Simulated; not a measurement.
# interstitial F in W: molecular dynamics, part 2 of 3

The plan is to see whether the interstitial stays in its void or moves on. The start is relaxed first. Runs: 170 steps of 3 fs under a Langevin thermostat at 1200 K; 290 steps of 2 fs under a Nosé-Hoover thermostat at 1680 K. The host cell (bcc) has 16 atoms; the extra atom is the last.

DFT LDA, plane waves, PAW, scalar-relativistic, no spin polarisation. The steps go on from the part before.

**7. Positions and forces**

Extended XYZ, with forces in eV/Å:

```xyz
17
Lattice="6.320 0.000 0.000 0.000 6.320 0.000 0.000 0.000 6.320" Properties=species:S:1:pos:R:3:forces:R:3 pbc="T T T" time_fs=84.0 T=600 dE=1.5767
W    -0.075   -0.124   -0.086    0.998    1.246    0.655
W     3.261   -0.029   -0.042   -0.714   -0.496   -0.482
W    -0.116    3.169   -0.186   -0.137   -0.258   -0.813
W    -0.040    0.126    3.187    0.691   -2.023   -0.746
W     1.764    1.193    1.516   -0.345    1.822    0.075
W     3.203    3.217    0.002   -0.029   -0.403   -0.747
W     3.169   -0.022    3.254    0.365    0.223   -0.840
W     4.678    1.704    1.438    0.977   -1.351    1.732
W     0.033    3.217    3.267   -0.840   -0.708    0.364
W     1.655    4.859    1.557    0.388    0.118    0.337
W     1.643    1.572    4.716   -0.146    0.004    0.215
W     3.278    3.157    3.165   -1.485   -0.474   -0.305
W     4.724    4.850    1.745    0.782   -1.095   -2.501
W     4.807    1.471    4.688   -0.920    1.643    0.529
W     1.597    4.726    4.680   -0.170    0.126    0.930
W     4.688    4.623    4.691    0.902    1.730    1.069
F     0.926    3.004    1.477   -0.318   -0.106    0.526
17
Lattice="6.320 0.000 0.000 0.000 6.320 0.000 0.000 0.000 6.320" Properties=species:S:1:pos:R:3:forces:R:3 pbc="T T T" time_fs=171.0 T=816 dE=1.2673
W     0.121   -0.098    0.077   -0.930    0.482   -1.130
W     3.316   -0.119    0.020   -1.215    0.419   -0.676
W    -0.122    3.084   -0.323    0.539    0.199    2.142
W     0.118   -0.077    3.236   -1.253    0.846   -0.690
W     1.762    1.370    1.484    1.421   -2.073    1.054
W     3.278    3.045   -0.076   -0.956    0.645    0.362
W     3.195   -0.079    3.117    0.919    0.568    1.259
W     4.796    1.453    1.628    0.075   -0.051   -0.769
W    -0.146    3.165    3.278    0.778   -0.581   -0.318
W     1.710    4.835    1.672   -0.014   -1.213   -1.458
W     1.609    1.546    4.818    1.070   -0.836   -1.660
W     3.229    3.062    3.041   -0.314    0.203    1.500
W     4.828    4.617    1.482   -1.111    0.813    0.964
W     4.776    1.497    4.711   -0.749   -0.955   -0.346
W     1.568    4.699    4.736    1.610   -0.135    0.240
W     4.703    4.774    4.693    0.723   -0.724   -0.155
F     0.794    2.990    1.502   -0.594    2.393   -0.321
17
Lattice="6.320 0.000 0.000 0.000 6.320 0.000 0.000 0.000 6.320" Properties=species:S:1:pos:R:3:forces:R:3 pbc="T T T" time_fs=255.0 T=1050 dE=1.4055
W     0.036   -0.055   -0.032   -0.489   -0.660   -0.108
W     3.208   -0.006   -0.237    0.480   -1.020    2.787
W    -0.057    3.020   -0.173    0.220    0.489    0.525
W    -0.015   -0.068    3.206    0.583   -0.735   -0.755
W     1.772    1.291    1.503   -1.047    1.773    0.147
W     3.152    3.141   -0.025    1.381   -0.982   -0.281
W     3.234   -0.079    3.145    0.210   -0.856   -0.467
W     4.754    1.366    1.604    0.356    1.376   -0.847
W    -0.097    3.055    3.359    0.384    0.242   -1.164
W     1.760    4.894    1.452    1.022    1.317    0.791
W     1.598    1.547    4.584    0.328   -0.434    1.936
W     3.261    2.992    3.133   -0.621    1.300   -0.168
W     4.727    4.597    1.571    0.138    0.644   -0.108
W     4.730    1.492    4.777    0.554   -0.163   -1.353
W     1.749    4.771    4.739   -2.043   -1.532   -1.512
W     4.804    4.578    4.731   -0.761    1.813    0.107
F     0.869    3.212    1.602   -0.696   -2.573    0.471
17
Lattice="6.320 0.000 0.000 0.000 6.320 0.000 0.000 0.000 6.320" Properties=species:S:1:pos:R:3:forces:R:3 pbc="T T T" time_fs=339.0 T=876 dE=2.5747
W    -0.188    0.042   -0.198    2.971   -1.211    1.990
W     3.209   -0.109   -0.010   -0.596    1.062   -0.691
W     0.092    3.184   -0.129   -2.139    0.090   -2.303
W    -0.059   -0.122    3.133    0.639    1.261   -0.737
W     1.668    1.256    1.643    2.034   -4.007   -0.315
W     3.315    3.071    0.023   -1.836    1.525   -1.973
W     3.156   -0.066    3.211    0.507   -0.256   -1.311
W     4.711    1.650    1.365    1.185   -2.026    3.070
W     0.002    3.064    3.305   -0.744    0.492    0.199
W     1.648    4.845    1.424   -0.028   -0.100    0.756
W     1.649    1.437    4.840   -0.238    1.333   -1.696
W     3.226    3.086    3.220   -0.176    0.466   -1.255
W     4.822    4.771    1.503   -1.048   -1.301    0.482
W     4.755    1.531    4.599   -0.519    0.123    1.274
W     1.572    4.739    4.608    0.283   -0.892    1.579
W     4.674    4.710    4.666    1.274   -0.919    0.177
F     1.020    2.942    1.573   -1.572    4.360    0.756
17
Lattice="6.320 0.000 0.000 0.000 6.320 0.000 0.000 0.000 6.320" Properties=species:S:1:pos:R:3:forces:R:3 pbc="T T T" time_fs=426.0 T=1507 dE=2.2533
W     0.160    0.003   -0.019   -1.064    0.916   -0.949
W     3.317    0.029   -0.069   -0.842    0.153    0.483
W    -0.219    3.314   -0.394    2.575   -1.792    3.821
W    -0.027    0.011    2.989    2.040   -0.268    2.166
W     1.755    1.453    1.577    1.030   -1.375   -0.574
W     3.258    3.203   -0.176   -0.257   -0.783    1.607
W     3.266   -0.019    3.104   -0.856    0.341    0.799
W     4.769    1.571    1.757   -0.270    0.471   -3.313
W     0.046    3.162    3.263   -0.163    0.150   -0.968
W     1.648    4.885    1.594    1.174    0.879   -0.707
W     1.803    1.526    4.701   -1.528    0.319   -0.067
W     3.184    3.221    3.027    0.915   -0.303    1.474
W     4.691    4.731    1.434    0.873    0.501    0.967
W     4.873    1.615    4.717   -1.499   -1.962   -0.722
W     1.651    4.706    4.824    0.748    1.562   -2.326
W     4.844    4.824    4.623   -2.111    1.151   -1.011
F     0.776    3.133    1.381   -0.764    0.041   -0.679
17
Lattice="6.320 0.000 0.000 0.000 6.320 0.000 0.000 0.000 6.320" Properties=species:S:1:pos:R:3:forces:R:3 pbc="T T T" time_fs=510.0 T=1587 dE=2.3819
W     0.234    0.065    0.037   -2.144   -0.265   -1.836
W     3.352    0.148   -0.086   -0.362   -1.681   -0.603
W    -0.187    3.190   -0.297   -0.055    0.464   -1.597
W     0.152    0.044    3.208   -1.863   -0.011   -1.639
W     1.910    1.438    1.437   -1.337    2.099    0.851
W     3.175    3.325    0.069    1.770   -0.357   -2.546
W     3.190    0.124    3.170    2.211   -1.254   -0.982
W     4.881    1.540    1.478   -0.581    0.962    0.330
W     0.095    3.258    3.196   -1.048    0.198    0.706
W     1.689    5.034    1.614    1.069   -2.486   -0.816
W     1.593    1.648    4.509    1.866    1.138    3.052
W     3.374    3.253    3.045   -1.748   -0.596    0.516
W     4.792    4.809    1.535    0.571    0.665   -0.322
W     4.835    1.516    4.569   -0.175    2.058    1.050
W     1.739    4.864    4.656   -0.957   -1.203    1.327
W     4.740    4.820    4.590    1.109   -0.244    1.586
F     0.785    3.142    1.353    1.675    0.512    0.923
```

On run 1: Against a set 1200 K the second half averages 1082 K with a spread of 195 K (in equilibrium 17 atoms would scatter by about 238 K, over a far longer run). No atom gets farther than 0.38 Å from its start, with the drift of the whole removed, against a typical distance of 2.6 Å between sites at the start. The interstitial F17 strays up to 0.38 Å from where this run began and ends 0.21 Å from it (the host's drift taken out), so it has kept its site.

**8. Run 2**

290 steps of 2 fs under a Nosé-Hoover thermostat at 1680 K, starting from the last frame of an earlier run, with new velocities.

The input, input.yaml:

```yaml
accuracy: low
crystal:
  lattice:
    - [6.32, 0.0, 0.0]
    - [0.0, 6.32, 0.0]
    - [0.0, 0.0, 6.32]
  atoms:
    - { symbol: W, position: [0.0370667, 0.01029225, 0.00588309] }
    - { symbol: W, position: [0.53032782, 0.02338995, -0.01369266] }
    - { symbol: W, position: [-0.02954115, 0.50468987, -0.04697842] }
    - { symbol: W, position: [0.02405134, 0.00701364, 0.50755993] }
    - { symbol: W, position: [0.30222726, 0.22754285, 0.22734024] }
    - { symbol: W, position: [0.50241406, 0.5260952, 0.01086149] }
    - { symbol: W, position: [0.50478985, 0.01970281, 0.50156976] }
    - { symbol: W, position: [0.77239577, 0.24375571, 0.2338179] }
    - { symbol: W, position: [0.01500216, 0.51556205, 0.50566649] }
    - { symbol: W, position: [0.26731661, 0.7965902, 0.25545607] }
    - { symbol: W, position: [0.25201792, 0.26070571, 0.71338507] }
    - { symbol: W, position: [0.53388878, 0.51470124, 0.48182895] }
    - { symbol: W, position: [0.7581852, 0.7608578, 0.2429407] }
    - { symbol: W, position: [0.76507554, 0.23988146, 0.72294871] }
    - { symbol: W, position: [0.27510582, 0.7695601, 0.73675849] }
    - { symbol: W, position: [0.75008477, 0.76270805, 0.72630742] }
    - { symbol: F, position: [0.12421376, 0.49723735, 0.21406734] }
basis:
  ecutwfc: 420.0
kpoints:
  mp_grid: { grid: [2, 2, 2] }
hamiltonian:
  xc: lda
scf:
  occupations: { method: fermi_dirac, width: 0.1 }
  lower_state_search: "off"
md:
  timestep: 2
  n_steps: 290
  ensemble: nvt_nose_hoover
  temperature: 1680.0
  initial_velocities: maxwell_boltzmann
  seed: 741499
  nose_hoover: { tau: 100.0, chain_length: 3 }
```

The run is started by

```
dft run input.yaml --threads 2 --pin off --max-ram 5120MiB --backend cpu --events-out ev --progress --plain --runs-dir out
```

Standard output (excerpt; [...] marks lines left out):

```text
Warning: md: disabling space-group detection — thermal motion breaks the input geometry's symmetry, so no spatial operation reduces the k-mesh or symmetrises the density; time reversal is kept, so that k and −k are solved as one point where they differ and the mesh holds both, and exact [...]
Warning: RAYON_NUM_THREADS=2 ignored (pool sized by the plan → 2); use --threads N
[...]
Pseudopotentials: kind: paw
Pseudopotential: W, paw, valence charge 14, recommended cutoff 420 eV (normal), W.paw
Pseudopotential: F, paw, valence charge 7, recommended cutoff 420 eV (normal), F.paw
[...]
md step    30: t =    60.00 fs  T =  1195.3 K  F+E_penalty+E_count = -162863.15491690 eV  E_kin = 2.472088 eV  conserved = -162860.69882812 eV  (7 SCF iters)
[...]
md step    45: t =    90.00 fs  T =  1239.6 K  F+E_penalty+E_count = -162863.10072092 eV  E_kin = 2.563753 eV  conserved = -162860.69758186 eV  (4 SCF iters)
[...]
md step    59: t =   118.00 fs  T =  1469.6 K  F+E_penalty+E_count = -162863.25043687 eV  E_kin = 3.039296 eV  conserved = -162860.69864851 eV  (3 SCF iters)
md step    60: t =   120.00 fs  T =  1494.1 K  F+E_penalty+E_count = -162863.27021904 eV  E_kin = 3.090036 eV  conserved = -162860.69869016 eV  (7 SCF iters)
```

**9. The log goes on: dynamics from the last frame of the run before**

The log, continued (excerpt; [...] marks lines left out):

```text
md step    61: t =   122.00 fs  T =  1524.0 K  F+E_penalty+E_count = -162863.29973806 eV  E_kin = 3.151884 eV  conserved = -162860.69873653 eV  (3 SCF iters)
[...]
md step    75: t =   150.00 fs  T =  1878.2 K  F+E_penalty+E_count = -162863.46032553 eV  E_kin = 3.884406 eV  conserved = -162860.69817384 eV  (3 SCF iters)
[...]
  atom   5  W      2.36852642    -3.46219640     2.51243208
  atom   6  W      0.05767866    -1.01257809    -2.84930007
  atom   7  W     -0.03511297     0.97488843     0.84437416
  atom   8  W     -1.26471889     1.94101481     4.43552187
[...]
--- Band table (eV; the first three rows and the last of 8) ---
[...]
--- MD trajectory: 290 steps, t = 0.0 → 580.0 fs ---
  final state: T = 1498.9 K   F+E_penalty+E_count = -162863.12967256 eV   E_kin = 3.100035 eV
  conserved energy: peak-to-peak 1.023e-2 eV (6.017e-4 eV/atom) over 580.0 fs
```

Wall time 16 min (2 threads of Intel Xeon 6975P-C (Granite Rapids), shared host); peak memory 0.98 GiB.

**10. What the atoms did**

The trajectory, every 15 steps (energies from step 0); msd is the mean square displacement from the start, the centre of mass held:

| time (fs) | T (K) | potential energy change (meV/atom) | conserved energy change (meV/atom) | msd F (Å²) | msd W (Å²) |
| --- | --- | --- | --- | --- | --- |
| 0.0 | 1680 | 0.0 | 0.00 | 0.000 | 0.000 |
| 30.0 | 1604 | 8.9 | 0.01 | 0.092 | 0.019 |
| 60.0 | 1195 | 60.0 | 0.08 | 0.009 | 0.059 |
| 90.0 | 1240 | 63.2 | 0.15 | 0.170 | 0.081 |
| 120.0 | 1494 | 53.2 | 0.09 | 0.093 | 0.075 |
| 150.0 | 1878 | 42.0 | 0.12 | 0.169 | 0.051 |
| 180.0 | 1846 | 83.2 | 0.17 | 0.136 | 0.039 |
| 210.0 | 1329 | 168.0 | 0.41 | 0.059 | 0.042 |
| 240.0 | 2275 | 70.4 | -0.06 | 0.086 | 0.042 |
| 270.0 | 2140 | 91.0 | 0.15 | 0.104 | 0.057 |
| 300.0 | 1834 | 122.2 | 0.04 | 0.064 | 0.067 |
| 330.0 | 1950 | 102.3 | 0.13 | 0.082 | 0.052 |
| 360.0 | 2457 | 28.5 | -0.06 | 0.116 | 0.036 |
| 390.0 | 1796 | 84.7 | -0.19 | 0.008 | 0.045 |
| 420.0 | 1242 | 140.7 | 0.22 | 0.111 | 0.052 |
| 450.0 | 2083 | 31.1 | 0.10 | 0.024 | 0.046 |
| 480.0 | 1615 | 74.4 | 0.02 | 0.107 | 0.051 |
| 510.0 | 1551 | 73.6 | 0.12 | 0.149 | 0.053 |
| 540.0 | 1720 | 45.2 | 0.14 | 0.092 | 0.049 |
| 570.0 | 1405 | 75.2 | 0.17 | 0.116 | 0.045 |
| 580.0 | 1499 | 61.5 | -0.14 | 0.069 | 0.044 |

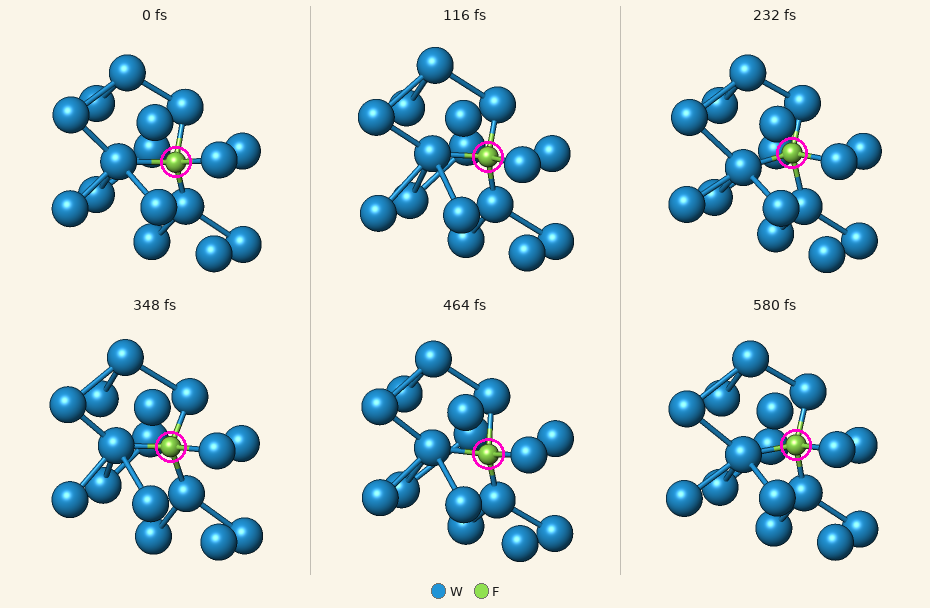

Six frames of the run, seen slightly off an axis. Each atom of the cell is drawn once, at one copy chosen for all pictures, so bonds across the cell's faces may be missing. Atoms are followed across the cell's faces. Sticks are the contacts of the first frame, kept unless stretched by 40 %.

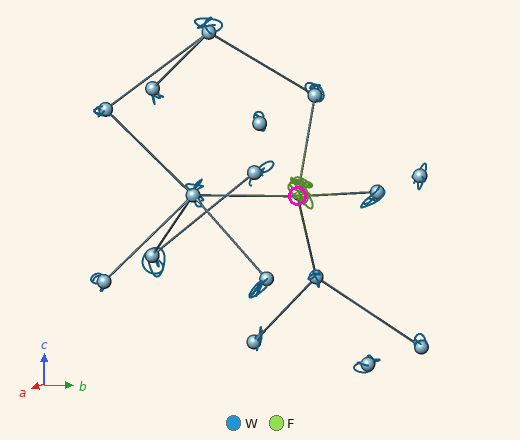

The track of every atom over the whole run, drawn from its starting place (pale balls).

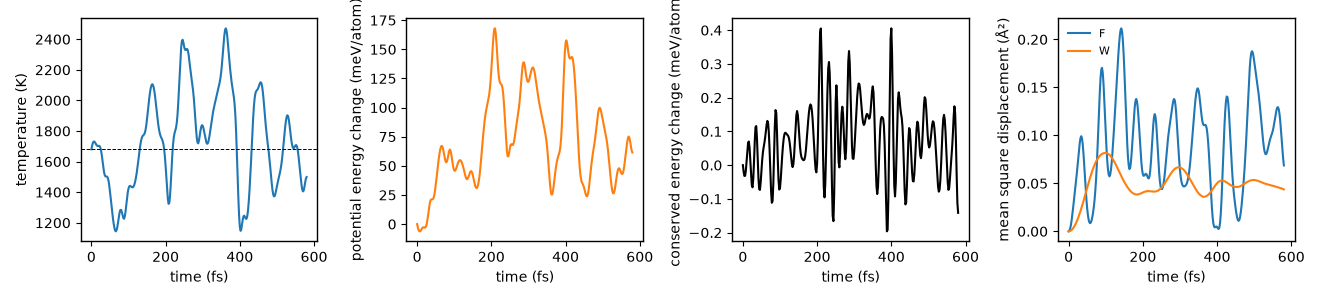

Traces against time; each panel has its own scale. The dashed line is the set temperature.

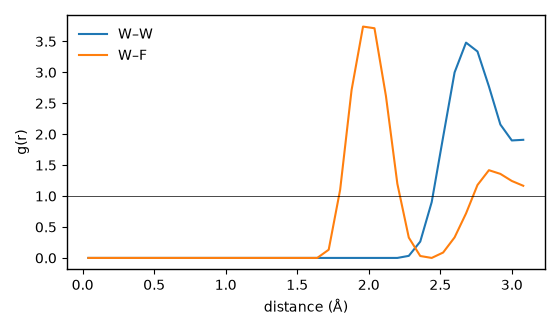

Pair distribution functions over the second half of the run, in bins of 0.08 Å, lightly smoothed, out to 3.2 Å.

First peaks of g(r) (not always the tallest), and, where a minimum follows, the mean number of second-named atoms round a first-named one up to the next minimum:

| pair | peak (Å) | height | minimum (Å) | neighbours |
| --- | --- | --- | --- | --- |
| W–W | 2.68 | 3.5 | - | - |
| W–F | 1.96 | 3.7 | 2.44 | 0.2 |

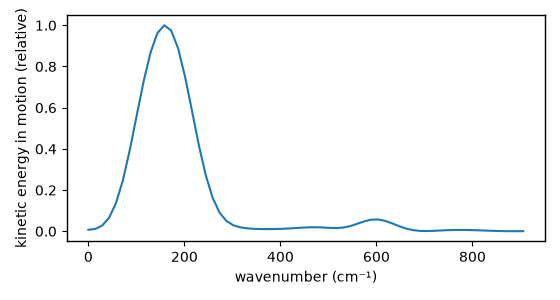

Power spectrum of the mass-weighted velocities; a run of 580 fs resolves no finer than about 120 cm⁻¹.

Maxima of the velocity power spectrum (cm⁻¹, relative height; resolution about 120 cm⁻¹): 160 (100).

(Continued in part 3 of 3.)
